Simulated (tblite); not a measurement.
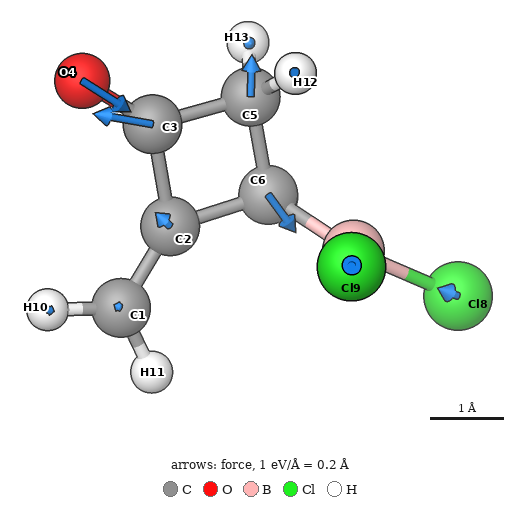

Starting geometry of C5H5BCl2O with the computed forces as blue arrows. A ball-and-stick model, seen face on.

Method: GFN2-xTB geometry optimisation, gas phase (tblite). 

**Is this structure relaxed? If not, where do the atoms go?**

It isn't relaxed: the largest force vector, on a C atom, is 4.59 eV/Å. The final displacements have little in common with the starting forces (cosine between the two patterns 0.19). Over 99 geometry steps the energy falls by 0.764 eV. A Cl atom moves most after the best rigid fit: 1.31 Å. By element the largest moves are Cl 1.31 Å, H 0.27 Å, O 0.24 Å, C 0.16 Å, B 0.04 Å. Near-neighbour distances that change, for instance: B–Cl 1.855 → 1.714 Å, C–C 1.468 → 1.551 Å, C–O 1.264 → 1.198 Å, C–C 1.490 → 1.531 Å. Among the angles between lasting bonds that change: C–C–B 114.4° → 119.5°, H–C–H 113.0° → 108.9°, C–C–C 91.4° → 88.3°. Among other motions, torsion angles change about B–C by about 50°. The run took 0.85 s on 1 thread of Arm Neoverse V1 (shared host).
